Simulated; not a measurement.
## Molecular dynamics, with input and output: Ca16HF (part 1 of 5)

System: Ca16HF (slab, 18 atoms in the cell).
Method: DFT PBE-D3(BJ), scalar-relativistic, plane waves, PAW, no spin polarisation.

The input holds or restrains some coordinates. It belongs to a series of runs on one base structure; here: dynamics from the start.

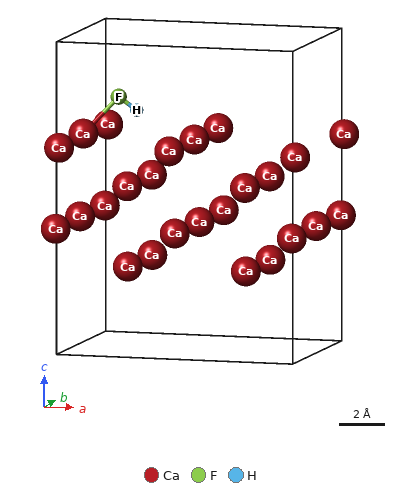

**Figure 1.** The structure as given in the input (ball-and-stick view of the cell of the calculation, with the vacuum cut short, seen slightly off an axis). An atom can appear more than once, as a periodic image.

**The input**
```yaml
crystal:
  lattice:
    - [11.16, 0.0, 0.0]
    - [0.0, 7.891312, 0.0]
    - [0.0, 0.0, 16.918484]
  atoms:
    - { symbol: Ca, position: [0.25, 0.25, 0.059107] }
    - { symbol: Ca, position: [0.75, 0.25, 0.059107] }
    - { symbol: Ca, position: [0.25, 0.75, 0.059107] }
    - { symbol: Ca, position: [0.75, 0.75, 0.059107] }
    - { symbol: Ca, position: [-0.00332774, 8.72e-06, 0.17053459] }
    - { symbol: Ca, position: [0.50077304, -0.00023441, 0.17107582] }
    - { symbol: Ca, position: [-0.00415218, 0.50069081, 0.17261854] }
    - { symbol: Ca, position: [0.5017226, 0.49941396, 0.17057132] }
    - { symbol: Ca, position: [0.24730997, 0.25014162, 0.27651966] }
    - { symbol: Ca, position: [0.74670363, 0.24716138, 0.28513088] }
    - { symbol: Ca, position: [0.2487954, 0.74733434, 0.2763822] }
    - { symbol: Ca, position: [0.74721071, 0.74735356, 0.28489553] }
    - { symbol: Ca, position: [0.0123515, -0.00627953, 0.39069921] }
    - { symbol: Ca, position: [0.47891529, -0.00721931, 0.39331524] }
    - { symbol: Ca, position: [0.01078981, 0.49582919, 0.39740633] }
    - { symbol: Ca, position: [0.48008355, 0.50083006, 0.39330981] }
    - { symbol: F, position: [0.13170417, 0.63384674, 0.49175227] }
    - { symbol: H, position: [0.20454529, 0.6498346, 0.45611606] }
basis:
  ecutwfc: 420.0
kpoints:
  mp_grid: { grid: [2, 2, 1] }
hamiltonian:
  xc: pbe
  dispersion: d3bj
scf:
  occupations: { method: fermi_dirac, width: 0.05 }
  lower_state_search: "off"
md:
  timestep: 0.5
  n_steps: 300
  ensemble: nvt_langevin
  temperature: 700.0
  initial_velocities: maxwell_boltzmann
  seed: 981866
  friction: 0.05
  constraints: [{ sites: [0, 1, 2, 3] }]
```

Launch command:
```bash
dft run input.yaml --threads 4 --pin off --max-ram 10240MiB --backend cpu --events-out ev --progress --plain --runs-dir out
```

**The program's output**
```
Warning: md: disabling space-group detection — thermal motion breaks the input geometry's symmetry, so no spatial operation reduces the k-mesh or symmetrises the density; time reversal is kept, so that k and −k are solved as one point where they differ and the mesh holds both, and exact exchange and, on two spinor components, a DFT+U term hold to it where the run has them: on two components no moment then forms, and a state that bears one, which a typed moment (crystal.atoms[].spin; refused beside efield: under a hybrid functional) reaches, can lie lower, under hf by electronvolts; crystal.symmetry.detect: false (a key that needs symmetry detection or time reversal refuses this as the deck is read) with time_reversal: false beside it drops time reversal too
Engine: dft, x86_64-unknown-linux-gnu
Pseudopotentials: kind: paw
Pseudopotential: Ca, paw, valence charge 10, recommended cutoff 420 eV (normal), Ca.paw
Pseudopotential: F, paw, valence charge 7, recommended cutoff 420 eV (normal), F.paw
Pseudopotential: H, paw, valence charge 1, recommended cutoff 420 eV (normal), H.paw
Functional definition: PBE
  parameter kappa = 0.804
  parameter beta = 0.06672455060314922
  exchange = pbe_x(kappa = kappa, mu = beta*pi^2/3)
  correlation = pbe_c(beta = beta)
Crystal: 18 atoms, lattice volume = 1489.961 Å³
Basis set: ecut = 420 eV, 29111 PW (Γ), exchange–correlation on 150×108×240 points (8 copies of the dense FFT grid, shifted against one another)
Bands: 102, of which v1, the nominal top of the filled ones, is band 84 counted from 1 (83 counted from 0)
Symmetry: 1 space group operations
k-points: 4
Non-local potential: Ca, projectors of the file, l = 0: 3, l = 1: 2, l = 2: 2
Non-local potential: F, projectors of the file, l = 0: 2, l = 1: 2, l = 2: 1
Non-local potential: H, projectors of the file, l = 0: 2, l = 1: 1
PAW form: soft (Blöchl's): semilocal exchange-correlation on the pseudo side does not see the compensation charge
PAW one-centre angular grid: Ca, 110 points (default); XC on 64 Gauss nodes
PAW one-centre angular grid: F, 110 points (default); XC on 64 Gauss nodes
PAW one-centre angular grid: H, 110 points (default); XC on 64 Gauss nodes
Initial density: superposition of atomic densities (neutral atoms: chi_scale 0, normalization atom), corrected by the library's trained network
Initial wavefunctions: pseudopotential atomic-orbital guess
Functional: x = pbe(κ = 0.804, μ = 0.2195149727645171), c = pbe(β = 0.06672455060314922)
SCF iter   1: F=—  HF=-29891.653547 eV  |F-HF|=—  |Δ(HF+E_count)|=         —  Δρ=1.65e-3  dr2=4.71e-1  ethr=1.77e-3  ⟨swp⟩=15.0  Hψ=2561  notcnv=0
preconditioner: auto → LDOS  [metal: Δε(μ)=0.043 eV  Ē_g=1.851 eV  σ=0.050 eV  W_gap=0.21  n_scr=172 (ndim 8)  ℏωp=5.4 eV  f_vac=0.422  D(μ)=13.44/eV (n_scr^D=56)  β→1.0]
SCF iter   2: F=—  HF=-29891.654593 eV  |F-HF|=—  |Δ(HF+E_count)|=   1.05e-3  Δρ=9.86e-4  dr2=1.07e-1  ethr=2.81e-4  ⟨swp⟩=4.2  Hψ=666  notcnv=0
SCF iter   3: F=—  HF=-29891.645422 eV  |F-HF|=—  |Δ(HF+E_count)|=   9.17e-3  Δρ=3.63e-4  dr2=5.21e-3  ethr=6.37e-5  ⟨swp⟩=2.2  Hψ=741  notcnv=0
SCF iter   4: F=—  HF=-29891.645492 eV  |F-HF|=—  |Δ(HF+E_count)|=   6.93e-5  Δρ=1.57e-4  dr2=4.95e-4  ethr=3.10e-6  ⟨swp⟩=2.0  Hψ=677  notcnv=0
SCF iter   5: F=—  HF=-29891.645495 eV  |F-HF|=—  |Δ(HF+E_count)|=   3.16e-6  Δρ=3.33e-5  dr2=7.91e-5  ethr=2.95e-7  ⟨swp⟩=2.5  Hψ=699  notcnv=0
SCF iter   6: F=—  HF=-29891.645561 eV  |F-HF|=—  |Δ(HF+E_count)|=   6.61e-5  Δρ=1.45e-5  dr2=7.51e-6  ethr=4.71e-8  ⟨swp⟩=2.2  Hψ=693  notcnv=0
SCF iter   7: F=—  HF=-29891.645350 eV  |F-HF|=—  |Δ(HF+E_count)|=   2.11e-4  Δρ=7.11e-6  dr2=1.24e-6  ethr=4.47e-9  ⟨swp⟩=2.5  Hψ=708  notcnv=0
SCF iter   8: F=—  HF=-29891.645350 eV  |F-HF|=—  |Δ(HF+E_count)|=   5.35e-8  Δρ=2.30e-6  dr2=1.41e-7  ethr=7.38e-10  ⟨swp⟩=2.2  Hψ=680  notcnv=0
SCF iter   9: F=—  HF=-29891.645350 eV  |F-HF|=—  |Δ(HF+E_count)|=   4.02e-8  Δρ=7.06e-7  dr2=2.22e-8  ethr=1.07e-11  ⟨swp⟩=7.0  Hψ=1486  notcnv=0
SCF iter  10: F=-29891.645350 eV  HF=-29891.645350 eV  |F-HF|=7.28e-10  |Δ(HF+E_count)|=   4.32e-9  Δρ=2.64e-7  dr2=2.04e-9  ethr=1.07e-11  ⟨swp⟩=5.0  Hψ=1198  notcnv=0
SCF 1 converged in 10 iterations: F = -29891.645350 eV  dr2 = 2.04e-9
  greatest PAW one-centre occupation: 0.996 electrons in one spin orbital (limit 2), on the Ca atom at site 0 (counted from 0), in its partial waves of l = 0
md step     0: t =     0.00 fs  T =   700.0 K  F+E_penalty+E_count = -29891.64535018 eV  E_kin = 1.266748 eV  (10 SCF iters)
Initial density: handed on by an earlier stage of this run
Initial wavefunctions: those handed on with the density
iter 1 solved again at ethr=4.73e-6 eV; its pass at ethr=3.10e-3 eV (dr2=7.95e-3 eV) is discarded
SCF iter   1: F=—  HF=-29891.643065 eV  |F-HF|=—  |Δ(HF+E_count)|=         —  Δρ=3.88e-4  dr2=8.00e-3  ethr=4.73e-6  ⟨swp⟩=3.0  Hψ=1955  notcnv=0
preconditioner: auto → LDOS  [metal: Δε(μ)=0.073 eV  Ē_g=1.866 eV  σ=0.050 eV  W_gap=0.34  n_scr=172 (ndim 8)  ℏωp=5.4 eV  f_vac=0.419  D(μ)=13.75/eV (n_scr^D=56)  β→1.0]
SCF iter   2: F=—  HF=-29891.641883 eV  |F-HF|=—  |Δ(HF+E_count)|=   1.18e-3  Δρ=1.25e-4  dr2=4.92e-4  ethr=4.73e-6  ⟨swp⟩=2.0  Hψ=682  notcnv=0
SCF iter   3: F=—  HF=-29891.641839 eV  |F-HF|=—  |Δ(HF+E_count)|=   4.38e-5  Δρ=6.78e-5  dr2=1.97e-4  ethr=2.93e-7  ⟨swp⟩=3.0  Hψ=713  notcnv=0
SCF iter   4: F=—  HF=-29891.641867 eV  |F-HF|=—  |Δ(HF+E_count)|=   2.71e-5  Δρ=3.50e-5  dr2=2.76e-5  ethr=1.17e-7  ⟨swp⟩=2.0  Hψ=677  notcnv=0
SCF iter   5: F=—  HF=-29891.641898 eV  |F-HF|=—  |Δ(HF+E_count)|=   3.18e-5  Δρ=1.06e-5  dr2=2.47e-6  ethr=1.64e-8  ⟨swp⟩=2.0  Hψ=723  notcnv=0
SCF iter   6: F=—  HF=-29891.641693 eV  |F-HF|=—  |Δ(HF+E_count)|=   2.05e-4  Δρ=2.34e-6  dr2=1.06e-7  ethr=1.47e-9  ⟨swp⟩=3.0  Hψ=738  notcnv=0
SCF iter   7: F=—  HF=-29891.641694 eV  |F-HF|=—  |Δ(HF+E_count)|=   9.47e-8  Δρ=1.05e-6  dr2=1.82e-8  ethr=1.07e-11  ⟨swp⟩=6.2  Hψ=1501  notcnv=0
SCF iter   8: F=-29891.641694 eV  HF=-29891.641694 eV  |F-HF|=1.31e-10  |Δ(HF+E_count)|=   1.55e-9  Δρ=2.77e-7  dr2=1.99e-9  ethr=1.07e-11  ⟨swp⟩=5.0  Hψ=1202  notcnv=0
SCF 2 converged in 8 iterations: F = -29891.641694 eV  dr2 = 1.99e-9
md step     1: t =     0.50 fs  T =   660.3 K  F+E_penalty+E_count = -29891.64169354 eV  E_kin = 1.194822 eV  (8 SCF iters)
[... from here on the SCF iterations and repeated set-up lines of each step are left out, up to the last step ...]
md step     2: t =     1.00 fs  T =   697.3 K  F+E_penalty+E_count = -29891.62887381 eV  E_kin = 1.261895 eV  (7 SCF iters)
md step     3: t =     1.50 fs  T =   733.0 K  F+E_penalty+E_count = -29891.61062828 eV  E_kin = 1.326417 eV  (7 SCF iters)
md step     4: t =     2.00 fs  T =   680.7 K  F+E_penalty+E_count = -29891.59587804 eV  E_kin = 1.231790 eV  (7 SCF iters)
md step     5: t =     2.50 fs  T =   668.6 K  F+E_penalty+E_count = -29891.58630389 eV  E_kin = 1.209855 eV  (5 SCF iters)
md step     6: t =     3.00 fs  T =   670.9 K  F+E_penalty+E_count = -29891.58887817 eV  E_kin = 1.214014 eV  (4 SCF iters)
md step     7: t =     3.50 fs  T =   753.3 K  F+E_penalty+E_count = -29891.60092879 eV  E_kin = 1.363173 eV  (4 SCF iters)
md step     8: t =     4.00 fs  T =   745.7 K  F+E_penalty+E_count = -29891.61218836 eV  E_kin = 1.349529 eV  (4 SCF iters)
md step     9: t =     4.50 fs  T =   718.0 K  F+E_penalty+E_count = -29891.61885298 eV  E_kin = 1.299337 eV  (4 SCF iters)
md step    10: t =     5.00 fs  T =   731.1 K  F+E_penalty+E_count = -29891.62046756 eV  E_kin = 1.323051 eV  (8 SCF iters)
md step    11: t =     5.50 fs  T =   672.6 K  F+E_penalty+E_count = -29891.61474026 eV  E_kin = 1.217101 eV  (5 SCF iters)
md step    12: t =     6.00 fs  T =   774.1 K  F+E_penalty+E_count = -29891.60087331 eV  E_kin = 1.400780 eV  (5 SCF iters)
md step    13: t =     6.50 fs  T =   769.4 K  F+E_penalty+E_count = -29891.58140911 eV  E_kin = 1.392406 eV  (4 SCF iters)
md step    14: t =     7.00 fs  T =   811.9 K  F+E_penalty+E_count = -29891.55793019 eV  E_kin = 1.469215 eV  (5 SCF iters)
md step    15: t =     7.50 fs  T =   842.0 K  F+E_penalty+E_count = -29891.53001229 eV  E_kin = 1.523720 eV  (4 SCF iters)
md step    16: t =     8.00 fs  T =   743.6 K  F+E_penalty+E_count = -29891.50228210 eV  E_kin = 1.345662 eV  (4 SCF iters)
md step    17: t =     8.50 fs  T =   732.2 K  F+E_penalty+E_count = -29891.47815204 eV  E_kin = 1.325035 eV  (5 SCF iters)
md step    18: t =     9.00 fs  T =   794.8 K  F+E_penalty+E_count = -29891.45211899 eV  E_kin = 1.438384 eV  (4 SCF iters)
md step    19: t =     9.50 fs  T =   796.5 K  F+E_penalty+E_count = -29891.42493875 eV  E_kin = 1.441454 eV  (4 SCF iters)
md step    20: t =    10.00 fs  T =   745.4 K  F+E_penalty+E_count = -29891.40082758 eV  E_kin = 1.348931 eV  (8 SCF iters)
md step    21: t =    10.50 fs  T =   765.4 K  F+E_penalty+E_count = -29891.38328631 eV  E_kin = 1.385125 eV  (5 SCF iters)
md step    22: t =    11.00 fs  T =   729.1 K  F+E_penalty+E_count = -29891.37406803 eV  E_kin = 1.319340 eV  (5 SCF iters)
md step    23: t =    11.50 fs  T =   706.6 K  F+E_penalty+E_count = -29891.37230217 eV  E_kin = 1.278664 eV  (4 SCF iters)
md step    24: t =    12.00 fs  T =   777.5 K  F+E_penalty+E_count = -29891.37469196 eV  E_kin = 1.407052 eV  (4 SCF iters)
md step    25: t =    12.50 fs  T =   797.1 K  F+E_penalty+E_count = -29891.38259103 eV  E_kin = 1.442403 eV  (4 SCF iters)
md step    26: t =    13.00 fs  T =   783.5 K  F+E_penalty+E_count = -29891.39789701 eV  E_kin = 1.417871 eV  (5 SCF iters)
md step    27: t =    13.50 fs  T =   853.5 K  F+E_penalty+E_count = -29891.41584695 eV  E_kin = 1.544479 eV  (5 SCF iters)
md step    28: t =    14.00 fs  T =   841.8 K  F+E_penalty+E_count = -29891.43334470 eV  E_kin = 1.523346 eV  (4 SCF iters)
md step    29: t =    14.50 fs  T =   928.5 K  F+E_penalty+E_count = -29891.45228274 eV  E_kin = 1.680304 eV  (5 SCF iters)
md step    30: t =    15.00 fs  T =   919.8 K  F+E_penalty+E_count = -29891.46825340 eV  E_kin = 1.664546 eV  (8 SCF iters)
md step    31: t =    15.50 fs  T =   913.3 K  F+E_penalty+E_count = -29891.46742744 eV  E_kin = 1.652733 eV  (6 SCF iters)
md step    32: t =    16.00 fs  T =   892.6 K  F+E_penalty+E_count = -29891.43568113 eV  E_kin = 1.615307 eV  (4 SCF iters)
md step    33: t =    16.50 fs  T =   910.0 K  F+E_penalty+E_count = -29891.37048541 eV  E_kin = 1.646855 eV  (5 SCF iters)
md step    34: t =    17.00 fs  T =   875.2 K  F+E_penalty+E_count = -29891.30218041 eV  E_kin = 1.583787 eV  (6 SCF iters)
md step    35: t =    17.50 fs  T =   843.5 K  F+E_penalty+E_count = -29891.26776895 eV  E_kin = 1.526365 eV  (4 SCF iters)
md step    36: t =    18.00 fs  T =   850.5 K  F+E_penalty+E_count = -29891.27432803 eV  E_kin = 1.539013 eV  (4 SCF iters)
md step    37: t =    18.50 fs  T =   847.3 K  F+E_penalty+E_count = -29891.31629816 eV  E_kin = 1.533277 eV  (5 SCF iters)
md step    38: t =    19.00 fs  T =   855.4 K  F+E_penalty+E_count = -29891.36470347 eV  E_kin = 1.547942 eV  (5 SCF iters)
md step    39: t =    19.50 fs  T =   873.3 K  F+E_penalty+E_count = -29891.39254071 eV  E_kin = 1.580324 eV  (5 SCF iters)
md step    40: t =    20.00 fs  T =   860.7 K  F+E_penalty+E_count = -29891.38960590 eV  E_kin = 1.557494 eV  (8 SCF iters)
md step    41: t =    20.50 fs  T =   858.5 K  F+E_penalty+E_count = -29891.36601376 eV  E_kin = 1.553504 eV  (5 SCF iters)
md step    42: t =    21.00 fs  T =   790.3 K  F+E_penalty+E_count = -29891.33133930 eV  E_kin = 1.430143 eV  (5 SCF iters)
md step    43: t =    21.50 fs  T =   764.5 K  F+E_penalty+E_count = -29891.29124392 eV  E_kin = 1.383426 eV  (4 SCF iters)
md step    44: t =    22.00 fs  T =   666.9 K  F+E_penalty+E_count = -29891.25153368 eV  E_kin = 1.206910 eV  (4 SCF iters)
md step    45: t =    22.50 fs  T =   651.3 K  F+E_penalty+E_count = -29891.22234687 eV  E_kin = 1.178558 eV  (6 SCF iters)
md step    46: t =    23.00 fs  T =   654.6 K  F+E_penalty+E_count = -29891.20659679 eV  E_kin = 1.184573 eV  (4 SCF iters)
md step    47: t =    23.50 fs  T =   576.7 K  F+E_penalty+E_count = -29891.20058062 eV  E_kin = 1.043687 eV  (4 SCF iters)
md step    48: t =    24.00 fs  T =   580.6 K  F+E_penalty+E_count = -29891.20121784 eV  E_kin = 1.050716 eV  (4 SCF iters)
md step    49: t =    24.50 fs  T =   616.3 K  F+E_penalty+E_count = -29891.21223297 eV  E_kin = 1.115319 eV  (5 SCF iters)
md step    50: t =    25.00 fs  T =   670.2 K  F+E_penalty+E_count = -29891.22744425 eV  E_kin = 1.212856 eV  (7 SCF iters)
md step    51: t =    25.50 fs  T =   712.6 K  F+E_penalty+E_count = -29891.24238533 eV  E_kin = 1.289494 eV  (5 SCF iters)
md step    52: t =    26.00 fs  T =   738.8 K  F+E_penalty+E_count = -29891.25920452 eV  E_kin = 1.336956 eV  (5 SCF iters)
md step    53: t =    26.50 fs  T =   625.2 K  F+E_penalty+E_count = -29891.27791461 eV  E_kin = 1.131472 eV  (5 SCF iters)
md step    54: t =    27.00 fs  T =   629.5 K  F+E_penalty+E_count = -29891.29778835 eV  E_kin = 1.139256 eV  (5 SCF iters)
md step    55: t =    27.50 fs  T =   707.7 K  F+E_penalty+E_count = -29891.31381345 eV  E_kin = 1.280737 eV  (4 SCF iters)
md step    56: t =    28.00 fs  T =   721.3 K  F+E_penalty+E_count = -29891.32255450 eV  E_kin = 1.305266 eV  (4 SCF iters)
md step    57: t =    28.50 fs  T =   651.3 K  F+E_penalty+E_count = -29891.32161193 eV  E_kin = 1.178682 eV  (4 SCF iters)
md step    58: t =    29.00 fs  T =   643.6 K  F+E_penalty+E_count = -29891.30819567 eV  E_kin = 1.164738 eV  (4 SCF iters)
md step    59: t =    29.50 fs  T =   692.7 K  F+E_penalty+E_count = -29891.28402695 eV  E_kin = 1.253565 eV  (5 SCF iters)
md step    60: t =    30.00 fs  T =   672.5 K  F+E_penalty+E_count = -29891.26043028 eV  E_kin = 1.216953 eV  (7 SCF iters)
md step    61: t =    30.50 fs  T =   686.7 K  F+E_penalty+E_count = -29891.24468314 eV  E_kin = 1.242628 eV  (4 SCF iters)
md step    62: t =    31.00 fs  T =   713.6 K  F+E_penalty+E_count = -29891.24641042 eV  E_kin = 1.291438 eV  (5 SCF iters)
md step    63: t =    31.50 fs  T =   677.9 K  F+E_penalty+E_count = -29891.26499499 eV  E_kin = 1.226816 eV  (5 SCF iters)
md step    64: t =    32.00 fs  T =   669.2 K  F+E_penalty+E_count = -29891.28678563 eV  E_kin = 1.210942 eV  (5 SCF iters)
md step    65: t =    32.50 fs  T =   694.7 K  F+E_penalty+E_count = -29891.30133367 eV  E_kin = 1.257215 eV  (4 SCF iters)
md step    66: t =    33.00 fs  T =   746.3 K  F+E_penalty+E_count = -29891.30506466 eV  E_kin = 1.350512 eV  (4 SCF iters)
md step    67: t =    33.50 fs  T =   708.4 K  F+E_penalty+E_count = -29891.29887869 eV  E_kin = 1.281944 eV  (5 SCF iters)
md step    68: t =    34.00 fs  T =   709.4 K  F+E_penalty+E_count = -29891.28614172 eV  E_kin = 1.283774 eV  (4 SCF iters)
md step    69: t =    34.50 fs  T =   713.7 K  F+E_penalty+E_count = -29891.27260359 eV  E_kin = 1.291606 eV  (5 SCF iters)
md step    70: t =    35.00 fs  T =   723.7 K  F+E_penalty+E_count = -29891.26179563 eV  E_kin = 1.309612 eV  (7 SCF iters)
md step    71: t =    35.50 fs  T =   719.3 K  F+E_penalty+E_count = -29891.25466069 eV  E_kin = 1.301720 eV  (4 SCF iters)
md step    72: t =    36.00 fs  T =   693.0 K  F+E_penalty+E_count = -29891.25177910 eV  E_kin = 1.254149 eV  (4 SCF iters)
md step    73: t =    36.50 fs  T =   714.8 K  F+E_penalty+E_count = -29891.25200482 eV  E_kin = 1.293502 eV  (4 SCF iters)
md step    74: t =    37.00 fs  T =   763.3 K  F+E_penalty+E_count = -29891.25122263 eV  E_kin = 1.381260 eV  (5 SCF iters)
md step    75: t =    37.50 fs  T =   800.3 K  F+E_penalty+E_count = -29891.25057661 eV  E_kin = 1.448194 eV  (5 SCF iters)
md step    76: t =    38.00 fs  T =   793.1 K  F+E_penalty+E_count = -29891.25166711 eV  E_kin = 1.435273 eV  (4 SCF iters)
md step    77: t =    38.50 fs  T =   864.5 K  F+E_penalty+E_count = -29891.25231387 eV  E_kin = 1.564396 eV  (4 SCF iters)
md step    78: t =    39.00 fs  T =   934.9 K  F+E_penalty+E_count = -29891.25121314 eV  E_kin = 1.691805 eV  (4 SCF iters)
md step    79: t =    39.50 fs  T =   908.8 K  F+E_penalty+E_count = -29891.24847743 eV  E_kin = 1.644635 eV  (4 SCF iters)
```

Timing: the PBE-D3(BJ) dynamics run behind this (18 atoms in its input) took 22 min on 4 threads of Intel Xeon Platinum 8581C (Emerald Rapids), with a peak memory of 3.2 GiB. The host was shared with other jobs. The program was a development build.
